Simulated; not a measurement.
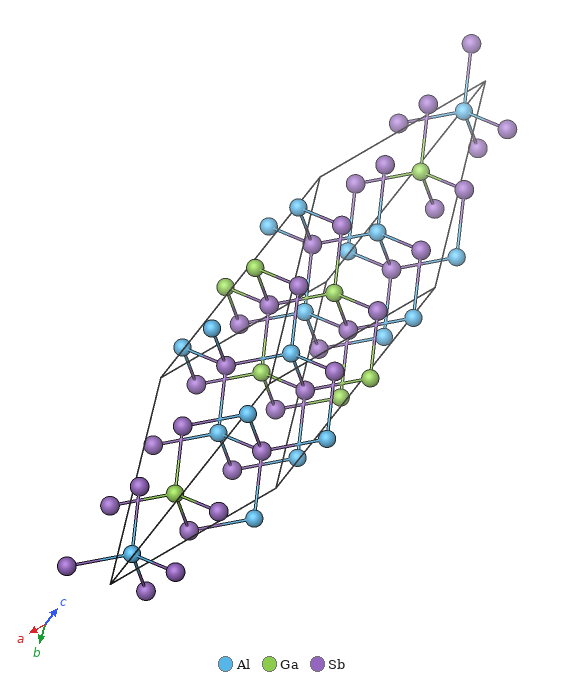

An orthographic ball-and-stick view of the structure, slightly off an axis. The outline marks the simulation cell. Periodic images bonded to atoms of the box are shown as well.

The input file of the run:
```yaml
crystal:
  lattice:
    - [-2.199557, 2.199557, 15.5483618]
    - [2.199557, -2.199557, 15.5483618]
    - [2.199557, 2.199557, -15.5483618]
  atoms:
    - { symbol: Al, position: [0.89979, 0.89979, 0.0] }
    - { symbol: Al, position: [0.5, 0.5, 0.0] }
    - { symbol: Al, position: [0.10021, 0.10021, 0.0] }
    - { symbol: Ga, position: [0.700195, 0.700195, 0.0] }
    - { symbol: Ga, position: [0.299805, 0.299805, 0.0] }
    - { symbol: Sb, position: [0.349816, 0.849816, 0.5] }
    - { symbol: Sb, position: [0.949905, 0.449905, 0.5] }
    - { symbol: Sb, position: [0.550095, 0.050095, 0.5] }
    - { symbol: Sb, position: [0.150184, 0.650184, 0.5] }
    - { symbol: Sb, position: [0.75, 0.25, 0.5] }
basis:
  ecutwfc: 500
kpoints:
  mp_grid: { grid: [12, 12, 12] }
  band_path:
    path:
      - [[0.0, 0.0, 0.0], [0.0, 0.0, 0.5], [0.25, 0.25, 0.25], [0.0, 0.5, 0.0], [0.0, 0.0, 0.0], [0.5, 0.5, -0.5], [0.25500312, 0.74499688, -0.25500312]]
      - [[-0.25500312, 0.25500312, 0.25500312], [0.0, 0.0, 0.0]]
      - [[0.0, 0.0, 0.5], [-0.01000625, 0.01000625, 0.5]]
      - [[0.5, 0.5, -0.01000625], [0.5, 0.5, -0.5]]
    npoints: 14
hamiltonian:
  xc: r2scan
scf:
  occupations: { method: gaussian, width: 0.02 }
  n_extra_bands: 25
output:
  forces: true
  stress: true
  eigenvalues: true
  populations: true
  dos: { projected: true, de: 0.02, nscf_kmesh: { grid: [18, 18, 18] } }
  bader: true
  write_density: true
  write_potential: true
  elf: true
  volumetric_format: npy
```
Run as:
```sh
dft run input.yaml --threads 4 --pin off --max-ram 8192MiB --backend cpu --events-out ev --progress --plain --runs-dir out
```

Run with an electronic-structure code, DFT r2SCAN, scalar-relativistic, plane waves, PAW and these settings: a basis cut at 500 eV, k-grid 12×12×12, Gaussian smearing of 0.02 eV, no spin polarisation.

List the Bader charges.

Al +1.76 e; Ga +0.39 e; Sb -1.76 to -0.37 e.

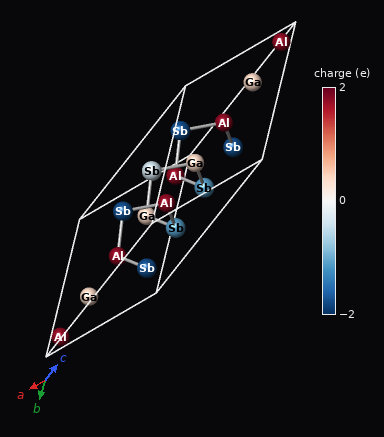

The atoms coloured by those charges.

Starting structure: a structure type filled with these elements by a generator (whether the compound takes this form wasn't checked). Earlier steps of the study, as a rule a relaxation of our own, may have changed the cell and positions, so they can lie some per cent off the listed ones. A calculation with the program used it as input.

Run time: the r2SCAN single point behind this (10 atoms in its input) took 19 min (wall time) on 4 threads of Arm Neoverse V1, with a peak memory of 7.7 GiB. The host was shared with other jobs. The program was a development build.
